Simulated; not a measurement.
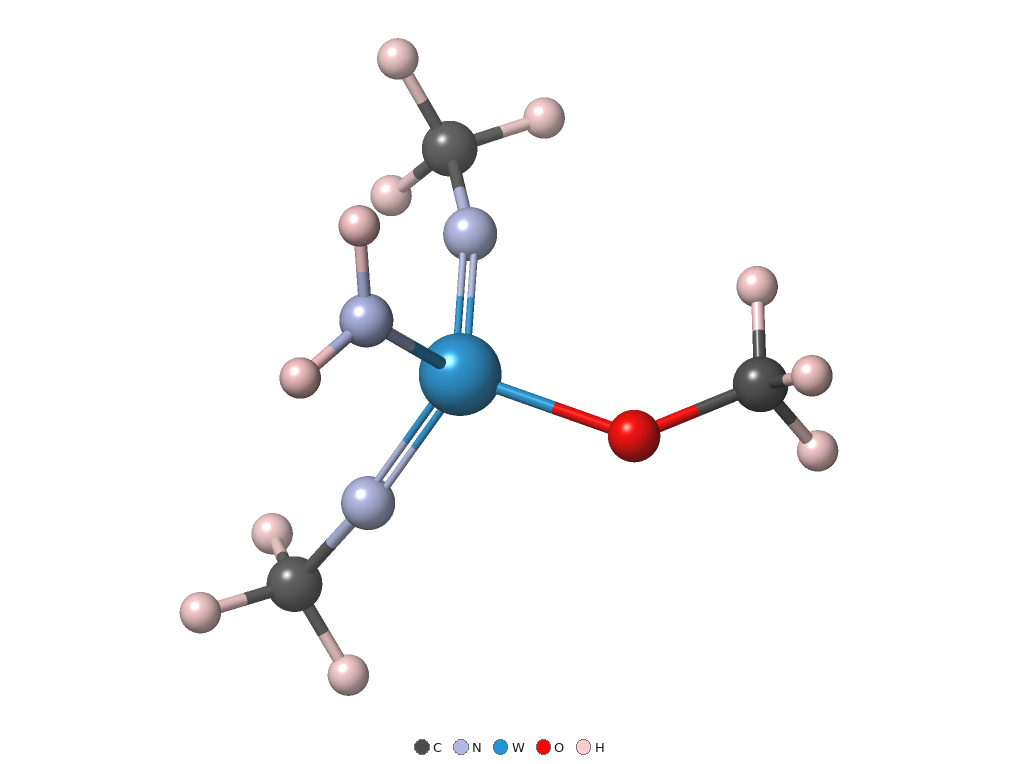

The structure as it stands in the input.

The calculation was set up as follows.

```yaml
crystal:
  periodic: [false, false, false]
  atoms:
    - {symbol: C, position_ang: [1.269036, 2.720531, 0.504267]}
    - {symbol: N, position_ang: [1.090342, 1.316388, 0.496007]}
    - {symbol: W, position_ang: [0.540123, -0.318919, 0.171864]}
    - {symbol: N, position_ang: [2.115173, -1.351564, -0.382730]}
    - {symbol: N, position_ang: [-0.611508, -0.404991, -1.151986]}
    - {symbol: C, position_ang: [-1.437913, 0.001881, -2.229986]}
    - {symbol: O, position_ang: [-0.283359, -1.012602, 1.737565]}
    - {symbol: C, position_ang: [-1.461851, -1.722134, 1.990248]}
    - {symbol: H, position_ang: [0.996961, 3.145836, 1.477448]}
    - {symbol: H, position_ang: [2.318341, 2.975638, 0.314741]}
    - {symbol: H, position_ang: [0.662487, 3.215153, -0.263259]}
    - {symbol: H, position_ang: [2.091241, -2.058220, -1.100364]}
    - {symbol: H, position_ang: [3.062119, -1.076405, -0.176733]}
    - {symbol: H, position_ang: [-1.405158, 1.085964, -2.385988]}
    - {symbol: H, position_ang: [-1.122738, -0.482916, -3.161105]}
    - {symbol: H, position_ang: [-2.480390, -0.282721, -2.048570]}
    - {symbol: H, position_ang: [-1.219899, -2.684040, 2.454390]}
    - {symbol: H, position_ang: [-2.028616, -1.910674, 1.071730]}
    - {symbol: H, position_ang: [-2.094392, -1.156215, 2.682479]}
basis:
  gaussian: {orbitals: def2-SVP}
hamiltonian: {xc: {name: PBE}}
md: {timestep: 1 fs, n_steps: 50, ensemble: nve, temperature: 1000, initial_velocities: maxwell_boltzmann, seed: 683}
```

It was started with:

```sh
dft run in.yaml --threads 4 --pin off --events-out ev --progress --plain --max-ram 66560MiB --backend cuda --devices 0, --max-vram 37GiB
```

What the program printed (its end):

```
mean field -11617.22859692 eV, -426.9252764963 hartree, gradient 2.8e-5 eV, S^2 0.000000; 1 other end points of the search recorded, 0 dependent functions left out
the calculation of the forces begins
reference -11617.22866476 eV, -426.9252789894 hartree; 36, 36 occupied and 149, 149 virtual orbitals, 2078 factors
md step    50: t =    50.00 fs  T =   572.6 K  F+E_penalty+E_count = -11617.22859692 eV  E_kin = 1.258314 eV  conserved = -11615.97028317 eV  (38 SCF iters)
Total energy: -11617.22866476 eV, -426.9252789894 hartree
Atom 0 at     1.431389     2.716432     0.282573 Å, force    -0.007798     0.440367    -0.290197 eV/Å
Atom 1 at     0.893840     1.409505     0.317384 Å, force    -0.062756    -0.292662     0.725842 eV/Å
Atom 2 at     0.551256    -0.329689     0.187321 Å, force    -0.007602     0.263032     1.130545 eV/Å
Atom 3 at     2.241520    -1.176255    -0.357184 Å, force     1.574427     1.832593     4.200766 eV/Å
Atom 4 at    -0.588027    -0.535857    -1.133826 Å, force    -0.132051    -0.694389     0.263820 eV/Å
Atom 5 at    -1.490313     0.190944    -1.915483 Å, force    -0.313998     1.615126    -1.355241 eV/Å
Atom 6 at    -0.500150    -1.000206     1.727697 Å, force     1.569178     0.684749    -1.348764 eV/Å
Atom 7 at    -1.483459    -1.952352     1.795106 Å, force    -2.749064    -0.258824     2.439680 eV/Å
Atom 8 at     0.892071     3.478635     0.909617 Å, force    -0.087071    -0.359704    -0.173041 eV/Å
Atom 9 at     2.485358     2.734558     0.634756 Å, force     0.145016    -0.040616     0.035162 eV/Å
Atom 10 at     1.446884     3.096585    -0.769990 Å, force    -0.032259     0.116356     0.157696 eV/Å
Atom 11 at     2.440307    -1.758130    -1.092449 Å, force     0.599953    -2.104302    -2.739360 eV/Å
Atom 12 at     3.153127    -1.080492     0.260717 Å, force    -2.114000    -0.094769    -1.461419 eV/Å
Atom 13 at    -0.831352     0.734208    -2.695670 Å, force    -1.126526    -0.366643     0.356078 eV/Å
Atom 14 at    -2.213353    -0.508339    -2.451014 Å, force     0.292228     0.752497     0.344000 eV/Å
Atom 15 at    -2.043961     1.043297    -1.320876 Å, force     0.562020    -1.368620    -0.839533 eV/Å
Atom 16 at    -1.162341    -2.754974     2.563296 Å, force    -0.284705     0.252080    -1.259036 eV/Å
Atom 17 at    -2.010910    -2.375761     0.843819 Å, force     1.229771     0.473705     0.877033 eV/Å
Atom 18 at    -2.369536    -1.442963     2.414196 Å, force     0.945238    -0.849976    -1.064032 eV/Å
Dipole moment:     0.297172    -0.010265    -0.231983 e Å
```

The run converged.

Timing: the calculation behind this (19 atoms in its input) took 76 s (wall time) on one NVIDIA H100 GPU, with 4 threads of AMD EPYC 7R13. The host and GPU were shared with other jobs. The program was a development build.
